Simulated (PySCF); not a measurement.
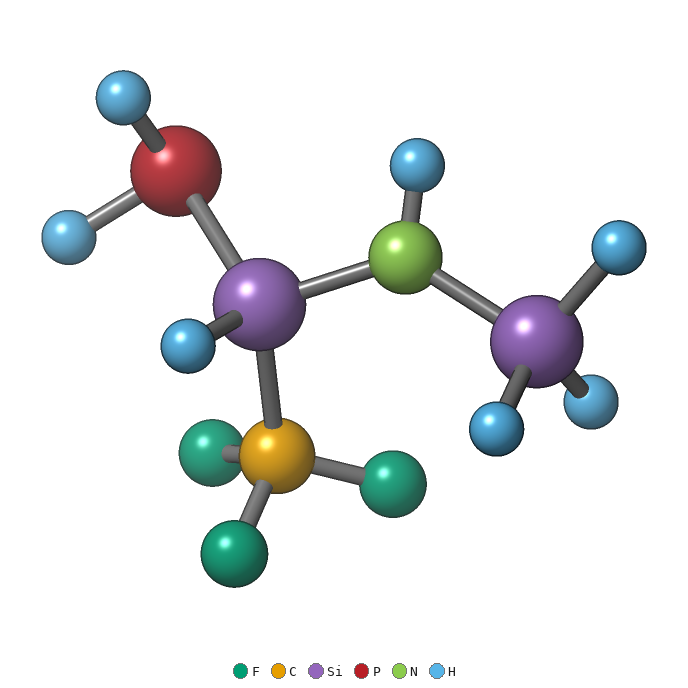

Geometry: an image of a reaction path computed with GFN2-xTB, not a minimum. Properties computed with PBE0/pcSseg-1, gas phase (PySCF 2.14.0).

Computed properties:

The species is CH7F3NPSi2 (`FC(F)(F)[Si@H](P)N[SiH3]`).
- dipole moment: 3.05 D
- HOMO energy (Kohn–Sham orbital): −7.74 eV
- LUMO energy (Kohn–Sham orbital): −0.33 eV
- HOMO–LUMO gap: 7.41 eV

Run time: the PBE0/pcSseg-1 NMR shielding run behind this (15 atoms in its input) took 24 s of wall time on one thread of Intel Xeon Platinum 8581C, with a peak memory of 0.96 GiB. The host was shared with other jobs, which can slow a run.
